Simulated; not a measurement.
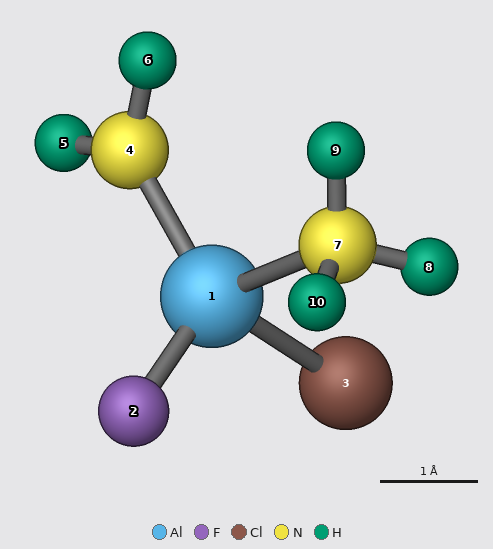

The starting structure (ball-and-stick view, seen at a tilt; atoms are numbered from 1 in the order of the input). Sticks mark near contacts. Bond lengths as drawn: Al–Cl 2.14 Å, Al–F 1.68 Å, Al–N 1.78 to 2.02 Å and H–N 1.01 to 1.02 Å.

## Run report: AlN2H5ClF, molecular dynamics (part 1 of 4)

AlN2H5ClF, computed with RKS PBE0/def2-SVP.

It belongs to a series of runs on one base structure; here: dynamics from the highest image of the converged band. Figures and captions count atoms from 1; the log counts them from 0 in places.

Output:
```
Engine: dft, x86_64-unknown-linux-gnu
Functional definition: PBE0
  parameter a = 0.25
  parameter kappa = 0.804
  parameter beta = 0.06672455060314922
  exchange = (1 - a)*pbe_x(kappa = kappa, mu = beta*pi^2/3) + a*exact_x
  correlation = pbe_c(beta = beta)
1064 factors; integrals over basis functions are off by at most 5.2e-4 eV
mean field evaluation 1: about -24870.5669 eV, gradient 7.3e1 eV
mean field evaluation 2: about -24862.1110 eV, gradient 9.5e1 eV
mean field evaluation 4: about -24880.4709 eV, gradient 3.3e0 eV
mean field evaluation 8: about -24880.5135 eV, gradient 1.2e-1 eV
mean field evaluation 16: about -24880.5135 eV, gradient 6.4e-5 eV
mean field -24880.51351594 eV, -914.3420070930 hartree, gradient 6.4e-5 eV, S^2 0.000000; 0 other end points of the search recorded, 0 dependent functions left out
the calculation of the forces begins
reference -24880.51354568 eV, -914.3420081858 hartree; 29, 29 occupied and 74, 74 virtual orbitals, 1064 factors
md step     0: t =     0.00 fs  T =   300.0 K  F+E_penalty+E_count = -24880.51351594 eV  E_kin = 0.310224 eV  conserved = -24880.20329194 eV  (25 SCF iters)
these checks for a lower state are left out or cut short: starts, cluster_reference, orbital_swaps, neighbouring_geometries, increment
1064 factors; integrals over basis functions are off by at most 5.1e-4 eV
mean field -24880.50334517 eV, -914.3416333239 hartree, gradient 1.7e-5 eV, S^2 0.000000; 0 other end points of the search recorded, 0 dependent functions left out
the calculation of the forces begins
reference -24880.50337498 eV, -914.3416344197 hartree; 29, 29 occupied and 74, 74 virtual orbitals, 1064 factors
md step     1: t =     0.50 fs  T =   290.5 K  F+E_penalty+E_count = -24880.50334517 eV  E_kin = 0.300397 eV  conserved = -24880.20294787 eV  (30 SCF iters)
[... from here on the SCF iterations and repeated set-up lines of each step are left out, up to the last step ...]
md step     2: t =     1.00 fs  T =   266.0 K  F+E_penalty+E_count = -24880.47735037 eV  E_kin = 0.275047 eV  conserved = -24880.20230325 eV  (30 SCF iters)
md step     3: t =     1.50 fs  T =   235.7 K  F+E_penalty+E_count = -24880.44535042 eV  E_kin = 0.243707 eV  conserved = -24880.20164369 eV  (30 SCF iters)
md step     4: t =     2.00 fs  T =   209.4 K  F+E_penalty+E_count = -24880.41766027 eV  E_kin = 0.216492 eV  conserved = -24880.20116778 eV  (30 SCF iters)
md step     5: t =     2.50 fs  T =   194.2 K  F+E_penalty+E_count = -24880.40183740 eV  E_kin = 0.200859 eV  conserved = -24880.20097865 eV  (25 SCF iters)
md step     6: t =     3.00 fs  T =   193.2 K  F+E_penalty+E_count = -24880.40091348 eV  E_kin = 0.199809 eV  conserved = -24880.20110478 eV  (24 SCF iters)
md step     7: t =     3.50 fs  T =   204.4 K  F+E_penalty+E_count = -24880.41287985 eV  E_kin = 0.211365 eV  conserved = -24880.20151504 eV  (24 SCF iters)
md step     8: t =     4.00 fs  T =   221.6 K  F+E_penalty+E_count = -24880.43122316 eV  E_kin = 0.229107 eV  conserved = -24880.20211662 eV  (29 SCF iters)
md step     9: t =     4.50 fs  T =   235.8 K  F+E_penalty+E_count = -24880.44652952 eV  E_kin = 0.243791 eV  conserved = -24880.20273819 eV  (30 SCF iters)
md step    10: t =     5.00 fs  T =   238.1 K  F+E_penalty+E_count = -24880.44934356 eV  E_kin = 0.246220 eV  conserved = -24880.20312403 eV  (30 SCF iters)
md step    11: t =     5.50 fs  T =   223.6 K  F+E_penalty+E_count = -24880.43422088 eV  E_kin = 0.231222 eV  conserved = -24880.20299929 eV  (29 SCF iters)
md step    12: t =     6.00 fs  T =   194.9 K  F+E_penalty+E_count = -24880.40378956 eV  E_kin = 0.201527 eV  conserved = -24880.20226214 eV  (30 SCF iters)
md step    13: t =     6.50 fs  T =   163.1 K  F+E_penalty+E_count = -24880.36987592 eV  E_kin = 0.168659 eV  conserved = -24880.20121729 eV  (30 SCF iters)
md step    14: t =     7.00 fs  T =   143.1 K  F+E_penalty+E_count = -24880.34853565 eV  E_kin = 0.148003 eV  conserved = -24880.20053308 eV  (24 SCF iters)
md step    15: t =     7.50 fs  T =   144.4 K  F+E_penalty+E_count = -24880.35007606 eV  E_kin = 0.149346 eV  conserved = -24880.20072956 eV  (24 SCF iters)
md step    16: t =     8.00 fs  T =   164.3 K  F+E_penalty+E_count = -24880.37153210 eV  E_kin = 0.169870 eV  conserved = -24880.20166215 eV  (31 SCF iters)
md step    17: t =     8.50 fs  T =   189.6 K  F+E_penalty+E_count = -24880.39874680 eV  E_kin = 0.196082 eV  conserved = -24880.20266519 eV  (26 SCF iters)
md step    18: t =     9.00 fs  T =   205.9 K  F+E_penalty+E_count = -24880.41608616 eV  E_kin = 0.212921 eV  conserved = -24880.20316506 eV  (30 SCF iters)
md step    19: t =     9.50 fs  T =   205.2 K  F+E_penalty+E_count = -24880.41518824 eV  E_kin = 0.212154 eV  conserved = -24880.20303398 eV  (30 SCF iters)
md step    20: t =    10.00 fs  T =   188.4 K  F+E_penalty+E_count = -24880.39734801 eV  E_kin = 0.194864 eV  conserved = -24880.20248355 eV  (30 SCF iters)
md step    21: t =    10.50 fs  T =   163.3 K  F+E_penalty+E_count = -24880.37063459 eV  E_kin = 0.168821 eV  conserved = -24880.20181355 eV  (31 SCF iters)
md step    22: t =    11.00 fs  T =   139.3 K  F+E_penalty+E_count = -24880.34532662 eV  E_kin = 0.144066 eV  conserved = -24880.20126112 eV  (25 SCF iters)
md step    23: t =    11.50 fs  T =   124.9 K  F+E_penalty+E_count = -24880.33008664 eV  E_kin = 0.129121 eV  conserved = -24880.20096578 eV  (25 SCF iters)
md step    24: t =    12.00 fs  T =   124.4 K  F+E_penalty+E_count = -24880.32959991 eV  E_kin = 0.128615 eV  conserved = -24880.20098499 eV  (24 SCF iters)
md step    25: t =    12.50 fs  T =   137.6 K  F+E_penalty+E_count = -24880.34356209 eV  E_kin = 0.142250 eV  conserved = -24880.20131191 eV  (24 SCF iters)
md step    26: t =    13.00 fs  T =   159.5 K  F+E_penalty+E_count = -24880.36679139 eV  E_kin = 0.164915 eV  conserved = -24880.20187681 eV  (25 SCF iters)
md step    27: t =    13.50 fs  T =   181.7 K  F+E_penalty+E_count = -24880.39044142 eV  E_kin = 0.187911 eV  conserved = -24880.20253090 eV  (31 SCF iters)
md step    28: t =    14.00 fs  T =   194.8 K  F+E_penalty+E_count = -24880.40450858 eV  E_kin = 0.201477 eV  conserved = -24880.20303188 eV  (30 SCF iters)
md step    29: t =    14.50 fs  T =   192.1 K  F+E_penalty+E_count = -24880.40172289 eV  E_kin = 0.198638 eV  conserved = -24880.20308451 eV  (30 SCF iters)
md step    30: t =    15.00 fs  T =   173.6 K  F+E_penalty+E_count = -24880.38199414 eV  E_kin = 0.179486 eV  conserved = -24880.20250801 eV  (30 SCF iters)
md step    31: t =    15.50 fs  T =   148.2 K  F+E_penalty+E_count = -24880.35478040 eV  E_kin = 0.153289 eV  conserved = -24880.20149129 eV  (31 SCF iters)
md step    32: t =    16.00 fs  T =   130.7 K  F+E_penalty+E_count = -24880.33580134 eV  E_kin = 0.135147 eV  conserved = -24880.20065405 eV  (25 SCF iters)
md step    33: t =    16.50 fs  T =   132.6 K  F+E_penalty+E_count = -24880.33769364 eV  E_kin = 0.137074 eV  conserved = -24880.20061995 eV  (25 SCF iters)
md step    34: t =    17.00 fs  T =   154.3 K  F+E_penalty+E_count = -24880.36096597 eV  E_kin = 0.159549 eV  conserved = -24880.20141708 eV  (25 SCF iters)
md step    35: t =    17.50 fs  T =   184.8 K  F+E_penalty+E_count = -24880.39359605 eV  E_kin = 0.191145 eV  conserved = -24880.20245107 eV  (31 SCF iters)
md step    36: t =    18.00 fs  T =   209.4 K  F+E_penalty+E_count = -24880.41963758 eV  E_kin = 0.216551 eV  conserved = -24880.20308632 eV  (27 SCF iters)
md step    37: t =    18.50 fs  T =   218.2 K  F+E_penalty+E_count = -24880.42876968 eV  E_kin = 0.225669 eV  conserved = -24880.20310061 eV  (30 SCF iters)
md step    38: t =    19.00 fs  T =   210.3 K  F+E_penalty+E_count = -24880.42006739 eV  E_kin = 0.217416 eV  conserved = -24880.20265128 eV  (30 SCF iters)
md step    39: t =    19.50 fs  T =   191.5 K  F+E_penalty+E_count = -24880.40000089 eV  E_kin = 0.197976 eV  conserved = -24880.20202450 eV  (30 SCF iters)
md step    40: t =    20.00 fs  T =   170.9 K  F+E_penalty+E_count = -24880.37814917 eV  E_kin = 0.176687 eV  conserved = -24880.20146197 eV  (31 SCF iters)
md step    41: t =    20.50 fs  T =   156.9 K  F+E_penalty+E_count = -24880.36333736 eV  E_kin = 0.162224 eV  conserved = -24880.20111309 eV  (25 SCF iters)
md step    42: t =    21.00 fs  T =   154.8 K  F+E_penalty+E_count = -24880.36111231 eV  E_kin = 0.160062 eV  conserved = -24880.20105007 eV  (25 SCF iters)
md step    43: t =    21.50 fs  T =   165.6 K  F+E_penalty+E_count = -24880.37248654 eV  E_kin = 0.171203 eV  conserved = -24880.20128378 eV  (25 SCF iters)
md step    44: t =    22.00 fs  T =   185.6 K  F+E_penalty+E_count = -24880.39374012 eV  E_kin = 0.191973 eV  conserved = -24880.20176719 eV  (31 SCF iters)
md step    45: t =    22.50 fs  T =   207.8 K  F+E_penalty+E_count = -24880.41724162 eV  E_kin = 0.214860 eV  conserved = -24880.20238171 eV  (31 SCF iters)
md step    46: t =    23.00 fs  T =   222.9 K  F+E_penalty+E_count = -24880.43345719 eV  E_kin = 0.230535 eV  conserved = -24880.20292185 eV  (31 SCF iters)
md step    47: t =    23.50 fs  T =   223.5 K  F+E_penalty+E_count = -24880.43428308 eV  E_kin = 0.231166 eV  conserved = -24880.20311710 eV  (30 SCF iters)
md step    48: t =    24.00 fs  T =   207.4 K  F+E_penalty+E_count = -24880.41719994 eV  E_kin = 0.214449 eV  conserved = -24880.20275141 eV  (31 SCF iters)
md step    49: t =    24.50 fs  T =   180.3 K  F+E_penalty+E_count = -24880.38830924 eV  E_kin = 0.186427 eV  conserved = -24880.20188260 eV  (31 SCF iters)
md step    50: t =    25.00 fs  T =   154.8 K  F+E_penalty+E_count = -24880.36108936 eV  E_kin = 0.160119 eV  conserved = -24880.20096991 eV  (30 SCF iters)
md step    51: t =    25.50 fs  T =   143.8 K  F+E_penalty+E_count = -24880.34934766 eV  E_kin = 0.148719 eV  conserved = -24880.20062869 eV  (24 SCF iters)
md step    52: t =    26.00 fs  T =   151.9 K  F+E_penalty+E_count = -24880.35821541 eV  E_kin = 0.157121 eV  conserved = -24880.20109406 eV  (24 SCF iters)
md step    53: t =    26.50 fs  T =   172.9 K  F+E_penalty+E_count = -24880.38074919 eV  E_kin = 0.178753 eV  conserved = -24880.20199627 eV  (30 SCF iters)
md step    54: t =    27.00 fs  T =   193.9 K  F+E_penalty+E_count = -24880.40323694 eV  E_kin = 0.200501 eV  conserved = -24880.20273580 eV  (30 SCF iters)
md step    55: t =    27.50 fs  T =   204.1 K  F+E_penalty+E_count = -24880.41404750 eV  E_kin = 0.211079 eV  conserved = -24880.20296873 eV  (27 SCF iters)
md step    56: t =    28.00 fs  T =   199.5 K  F+E_penalty+E_count = -24880.40905890 eV  E_kin = 0.206339 eV  conserved = -24880.20271969 eV  (30 SCF iters)
md step    57: t =    28.50 fs  T =   183.2 K  F+E_penalty+E_count = -24880.39166207 eV  E_kin = 0.189456 eV  conserved = -24880.20220602 eV  (29 SCF iters)
md step    58: t =    29.00 fs  T =   162.4 K  F+E_penalty+E_count = -24880.36962496 eV  E_kin = 0.167968 eV  conserved = -24880.20165684 eV  (29 SCF iters)
md step    59: t =    29.50 fs  T =   145.3 K  F+E_penalty+E_count = -24880.35151732 eV  E_kin = 0.150280 eV  conserved = -24880.20123753 eV  (31 SCF iters)
md step    60: t =    30.00 fs  T =   138.2 K  F+E_penalty+E_count = -24880.34399242 eV  E_kin = 0.142948 eV  conserved = -24880.20104474 eV  (23 SCF iters)
md step    61: t =    30.50 fs  T =   144.1 K  F+E_penalty+E_count = -24880.35013953 eV  E_kin = 0.149020 eV  conserved = -24880.20111905 eV  (25 SCF iters)
md step    62: t =    31.00 fs  T =   161.8 K  F+E_penalty+E_count = -24880.36878176 eV  E_kin = 0.167331 eV  conserved = -24880.20145106 eV  (24 SCF iters)
md step    63: t =    31.50 fs  T =   186.3 K  F+E_penalty+E_count = -24880.39464747 eV  E_kin = 0.192672 eV  conserved = -24880.20197581 eV  (30 SCF iters)
md step    64: t =    32.00 fs  T =   209.8 K  F+E_penalty+E_count = -24880.41949394 eV  E_kin = 0.216935 eV  conserved = -24880.20255845 eV  (30 SCF iters)
md step    65: t =    32.50 fs  T =   223.7 K  F+E_penalty+E_count = -24880.43435400 eV  E_kin = 0.231365 eV  conserved = -24880.20298878 eV  (30 SCF iters)
md step    66: t =    33.00 fs  T =   222.3 K  F+E_penalty+E_count = -24880.43288596 eV  E_kin = 0.229861 eV  conserved = -24880.20302510 eV  (30 SCF iters)
md step    67: t =    33.50 fs  T =   205.5 K  F+E_penalty+E_count = -24880.41501411 eV  E_kin = 0.212483 eV  conserved = -24880.20253097 eV  (30 SCF iters)
md step    68: t =    34.00 fs  T =   180.9 K  F+E_penalty+E_count = -24880.38871601 eV  E_kin = 0.187048 eV  conserved = -24880.20166826 eV  (30 SCF iters)
md step    69: t =    34.50 fs  T =   160.9 K  F+E_penalty+E_count = -24880.36728056 eV  E_kin = 0.166353 eV  conserved = -24880.20092766 eV  (30 SCF iters)
md step    70: t =    35.00 fs  T =   155.8 K  F+E_penalty+E_count = -24880.36190701 eV  E_kin = 0.161100 eV  conserved = -24880.20080749 eV  (23 SCF iters)
md step    71: t =    35.50 fs  T =   167.4 K  F+E_penalty+E_count = -24880.37443327 eV  E_kin = 0.173066 eV  conserved = -24880.20136730 eV  (30 SCF iters)
md step    72: t =    36.00 fs  T =   187.9 K  F+E_penalty+E_count = -24880.39644546 eV  E_kin = 0.194263 eV  conserved = -24880.20218200 eV  (30 SCF iters)
md step    73: t =    36.50 fs  T =   205.7 K  F+E_penalty+E_count = -24880.41542181 eV  E_kin = 0.212673 eV  conserved = -24880.20274886 eV  (30 SCF iters)
md step    74: t =    37.00 fs  T =   212.2 K  F+E_penalty+E_count = -24880.42225896 eV  E_kin = 0.219412 eV  conserved = -24880.20284666 eV  (27 SCF iters)
md step    75: t =    37.50 fs  T =   205.4 K  F+E_penalty+E_count = -24880.41490438 eV  E_kin = 0.212353 eV  conserved = -24880.20255120 eV  (30 SCF iters)
md step    76: t =    38.00 fs  T =   189.0 K  F+E_penalty+E_count = -24880.39752109 eV  E_kin = 0.195456 eV  conserved = -24880.20206476 eV  (30 SCF iters)
md step    77: t =    38.50 fs  T =   170.1 K  F+E_penalty+E_count = -24880.37750220 eV  E_kin = 0.175922 eV  conserved = -24880.20157977 eV  (31 SCF iters)
md step    78: t =    39.00 fs  T =   155.9 K  F+E_penalty+E_count = -24880.36242827 eV  E_kin = 0.161198 eV  conserved = -24880.20123077 eV  (25 SCF iters)
md step    79: t =    39.50 fs  T =   151.6 K  F+E_penalty+E_count = -24880.35783414 eV  E_kin = 0.156739 eV  conserved = -24880.20109492 eV  (25 SCF iters)
md step    80: t =    40.00 fs  T =   159.3 K  F+E_penalty+E_count = -24880.36588996 eV  E_kin = 0.164690 eV  conserved = -24880.20120037 eV  (25 SCF iters)
md step    81: t =    40.50 fs  T =   177.3 K  F+E_penalty+E_count = -24880.38491271 eV  E_kin = 0.183384 eV  conserved = -24880.20152906 eV  (24 SCF iters)
md step    82: t =    41.00 fs  T =   200.8 K  F+E_penalty+E_count = -24880.40967884 eV  E_kin = 0.207668 eV  conserved = -24880.20201121 eV  (30 SCF iters)
md step    83: t =    41.50 fs  T =   222.5 K  F+E_penalty+E_count = -24880.43260938 eV  E_kin = 0.230094 eV  conserved = -24880.20251550 eV  (30 SCF iters)
md step    84: t =    42.00 fs  T =   235.1 K  F+E_penalty+E_count = -24880.44592829 eV  E_kin = 0.243076 eV  conserved = -24880.20285188 eV  (30 SCF iters)
md step    85: t =    42.50 fs  T =   233.9 K  F+E_penalty+E_count = -24880.44465400 eV  E_kin = 0.241832 eV  conserved = -24880.20282241 eV  (29 SCF iters)
md step    86: t =    43.00 fs  T =   219.7 K  F+E_penalty+E_count = -24880.42953968 eV  E_kin = 0.227192 eV  conserved = -24880.20234764 eV  (29 SCF iters)
md step    87: t =    43.50 fs  T =   199.6 K  F+E_penalty+E_count = -24880.40804728 eV  E_kin = 0.206438 eV  conserved = -24880.20160933 eV  (29 SCF iters)
md step    88: t =    44.00 fs  T =   184.1 K  F+E_penalty+E_count = -24880.39140789 eV  E_kin = 0.190377 eV  conserved = -24880.20103096 eV  (29 SCF iters)
md step    89: t =    44.50 fs  T =   181.1 K  F+E_penalty+E_count = -24880.38830097 eV  E_kin = 0.187313 eV  conserved = -24880.20098774 eV  (30 SCF iters)
md step    90: t =    45.00 fs  T =   191.4 K  F+E_penalty+E_count = -24880.39939407 eV  E_kin = 0.197912 eV  conserved = -24880.20148166 eV  (30 SCF iters)
md step    91: t =    45.50 fs  T =   208.0 K  F+E_penalty+E_count = -24880.41728878 eV  E_kin = 0.215134 eV  conserved = -24880.20215462 eV  (30 SCF iters)
md step    92: t =    46.00 fs  T =   221.6 K  F+E_penalty+E_count = -24880.43171625 eV  E_kin = 0.229105 eV  conserved = -24880.20261105 eV  (30 SCF iters)
md step    93: t =    46.50 fs  T =   225.1 K  F+E_penalty+E_count = -24880.43547554 eV  E_kin = 0.232800 eV  conserved = -24880.20267602 eV  (26 SCF iters)
md step    94: t =    47.00 fs  T =   217.5 K  F+E_penalty+E_count = -24880.42729063 eV  E_kin = 0.224887 eV  conserved = -24880.20240395 eV  (30 SCF iters)
md step    95: t =    47.50 fs  T =   202.3 K  F+E_penalty+E_count = -24880.41119887 eV  E_kin = 0.209240 eV  conserved = -24880.20195889 eV  (30 SCF iters)
md step    96: t =    48.00 fs  T =   186.3 K  F+E_penalty+E_count = -24880.39411072 eV  E_kin = 0.192599 eV  conserved = -24880.20151132 eV  (29 SCF iters)
md step    97: t =    48.50 fs  T =   175.9 K  F+E_penalty+E_count = -24880.38311766 eV  E_kin = 0.181926 eV  conserved = -24880.20119214 eV  (30 SCF iters)
md step    98: t =    49.00 fs  T =   176.3 K  F+E_penalty+E_count = -24880.38334913 eV  E_kin = 0.182268 eV  conserved = -24880.20108142 eV  (24 SCF iters)
md step    99: t =    49.50 fs  T =   189.0 K  F+E_penalty+E_count = -24880.39663085 eV  E_kin = 0.195421 eV  conserved = -24880.20120953 eV  (24 SCF iters)
md step   100: t =    50.00 fs  T =   212.2 K  F+E_penalty+E_count = -24880.42097184 eV  E_kin = 0.219413 eV  conserved = -24880.20155920 eV  (29 SCF iters)
md step   101: t =    50.50 fs  T =   240.6 K  F+E_penalty+E_count = -24880.45087579 eV  E_kin = 0.248816 eV  conserved = -24880.20205987 eV  (29 SCF iters)
md step   102: t =    51.00 fs  T =   266.9 K  F+E_penalty+E_count = -24880.47855160 eV  E_kin = 0.275976 eV  conserved = -24880.20257596 eV  (30 SCF iters)
md step   103: t =    51.50 fs  T =   283.6 K  F+E_penalty+E_count = -24880.49615357 eV  E_kin = 0.293247 eV  conserved = -24880.20290678 eV  (29 SCF iters)
md step   104: t =    52.00 fs  T =   286.3 K  F+E_penalty+E_count = -24880.49893808 eV  E_kin = 0.296095 eV  conserved = -24880.20284268 eV  (30 SCF iters)
md step   105: t =    52.50 fs  T =   276.6 K  F+E_penalty+E_count = -24880.48835080 eV  E_kin = 0.286040 eV  conserved = -24880.20231092 eV  (30 SCF iters)
md step   106: t =    53.00 fs  T =   262.3 K  F+E_penalty+E_count = -24880.47282931 eV  E_kin = 0.271291 eV  conserved = -24880.20153876 eV  (30 SCF iters)
md step   107: t =    53.50 fs  T =   254.4 K  F+E_penalty+E_count = -24880.46412970 eV  E_kin = 0.263119 eV  conserved = -24880.20101069 eV  (30 SCF iters)
md step   108: t =    54.00 fs  T =   260.1 K  F+E_penalty+E_count = -24880.47010117 eV  E_kin = 0.268992 eV  conserved = -24880.20110879 eV  (29 SCF iters)
md step   109: t =    54.50 fs  T =   277.9 K  F+E_penalty+E_count = -24880.48915994 eV  E_kin = 0.287405 eV  conserved = -24880.20175484 eV  (29 SCF iters)
md step   110: t =    55.00 fs  T =   298.8 K  F+E_penalty+E_count = -24880.51144253 eV  E_kin = 0.308950 eV  conserved = -24880.20249204 eV  (30 SCF iters)
md step   111: t =    55.50 fs  T =   312.0 K  F+E_penalty+E_count = -24880.52550481 eV  E_kin = 0.322609 eV  conserved = -24880.20289599 eV  (27 SCF iters)
md step   112: t =    56.00 fs  T =   311.3 K  F+E_penalty+E_count = -24880.52477758 eV  E_kin = 0.321939 eV  conserved = -24880.20283896 eV  (30 SCF iters)
```

Timing: the PBE0/def2-SVP dynamics run behind this (10 atoms in its input) needed 6.2 min (wall time) on 2 threads of Intel Xeon 6975P-C (Granite Rapids), with a peak memory of 0.25 GiB. The command was `dft run input.yaml --threads 2 --pin off --max-ram 3072MiB --backend cpu --events-out ev --progress --plain --runs-dir out`. The host was shared with other jobs. The program was a development build.
